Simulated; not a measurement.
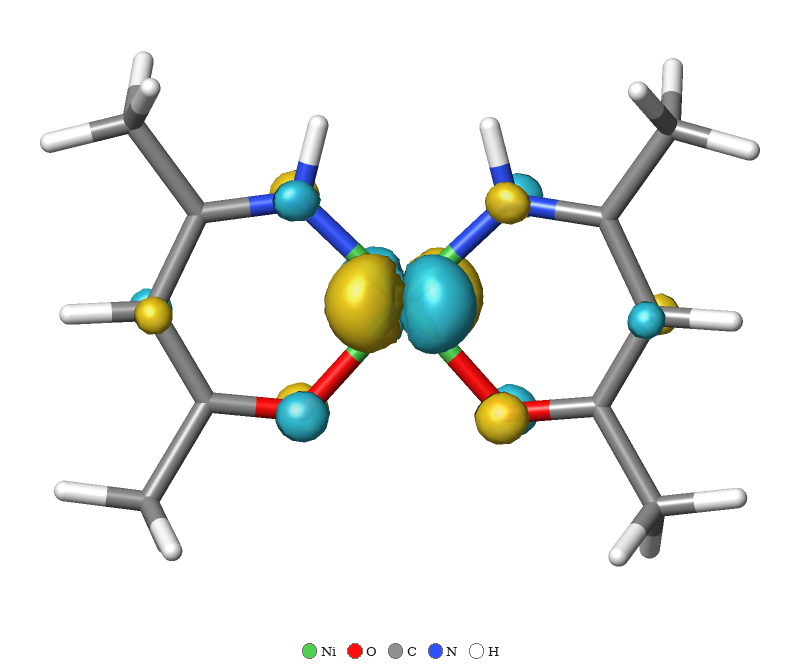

C10H16N2NiO2 (charge −1, doublet). The HOMO−1 (β) at ±0.15 Å⁻³ᐟ² (yellow and cyan are the two phases), seen across its widest extent.

Geometry: PBE-D4/def2-SVP; ⟨S²⟩ = 0.80, above the pure value of 0.75.

Theory: UKS PBE0-D4/def2-TZVP.

The calculation's input:

```
crystal:
  periodic: [false, false, false]
  atoms:
    - {symbol: Ni, position_ang: [0.017866, -0.018562, -0.296802]}
    - {symbol: O, position_ang: [2.014059, -0.131998, -0.310245]}
    - {symbol: C, position_ang: [2.812619, 0.847986, -0.115772]}
    - {symbol: C, position_ang: [4.279362, 0.464155, 0.059975]}
    - {symbol: C, position_ang: [2.456019, 2.213259, -0.034609]}
    - {symbol: C, position_ang: [1.116403, 2.694630, -0.088221]}
    - {symbol: C, position_ang: [0.869508, 4.177928, 0.128777]}
    - {symbol: N, position_ang: [0.074661, 1.890180, -0.304821]}
    - {symbol: H, position_ang: [4.949346, 1.336617, 0.205571]}
    - {symbol: H, position_ang: [4.383615, -0.219368, 0.930988]}
    - {symbol: H, position_ang: [4.626601, -0.111205, -0.825955]}
    - {symbol: H, position_ang: [3.255751, 2.948582, 0.146901]}
    - {symbol: H, position_ang: [1.810757, 4.741512, 0.290593]}
    - {symbol: H, position_ang: [0.213936, 4.350399, 1.012903]}
    - {symbol: H, position_ang: [0.349814, 4.633705, -0.744495]}
    - {symbol: H, position_ang: [-0.809604, 2.423412, -0.271552]}
    - {symbol: O, position_ang: [0.121805, -2.015572, -0.302795]}
    - {symbol: C, position_ang: [-0.862101, -2.808704, -0.105852]}
    - {symbol: C, position_ang: [-0.485143, -4.275903, 0.079862]}
    - {symbol: C, position_ang: [-2.225850, -2.445523, -0.028774]}
    - {symbol: C, position_ang: [-2.700732, -1.103802, -0.087569]}
    - {symbol: C, position_ang: [-4.181979, -0.848550, 0.133760]}
    - {symbol: N, position_ang: [-1.891158, -0.066795, -0.307841]}
    - {symbol: H, position_ang: [-1.361619, -4.942760, 0.215564]}
    - {symbol: H, position_ang: [0.101638, -4.627335, -0.796763]}
    - {symbol: H, position_ang: [0.185624, -4.379947, 0.960891]}
    - {symbol: H, position_ang: [-2.965137, -3.241041, 0.155199]}
    - {symbol: H, position_ang: [-4.755338, -1.788736, 0.264470]}
    - {symbol: H, position_ang: [-4.629706, -0.296729, -0.723666]}
    - {symbol: H, position_ang: [-4.350870, -0.219966, 1.038147]}
    - {symbol: H, position_ang: [-2.420137, 0.820130, -0.277839]}
basis:
  gaussian: {orbitals: def2-TZVP, fitting: {mean_field: def2-universal-jkfit}, initial_orbitals: start.molden}
total_charge: -1
magnetization: {spin_polarized: true, initial_magnetization: 1}
hamiltonian: {xc: pbe0, dispersion: d4}
scf: {omitted_lower_state_checks: [starts]}
output: {orbitals: {seedname: orbitals}}
```

Command:

```sh
dft run in.yaml --threads 2 --pin off --events-out ev --progress --plain --max-ram 32768MiB --backend cuda --devices 0, --max-vram 18GiB
```

Describe this orbital and give its energy.

Its weight (Hirshfeld) is mainly on Ni1 (about 75 %). Its energy is −0.12 eV.

Cost: the PBE0-D4/def2-TZVP single point behind this (31 atoms in its input) took 24 s on one NVIDIA H100 GPU, with 2 threads of AMD EPYC 7R13. The host and GPU were shared, so the time is rough. The program was a development build.
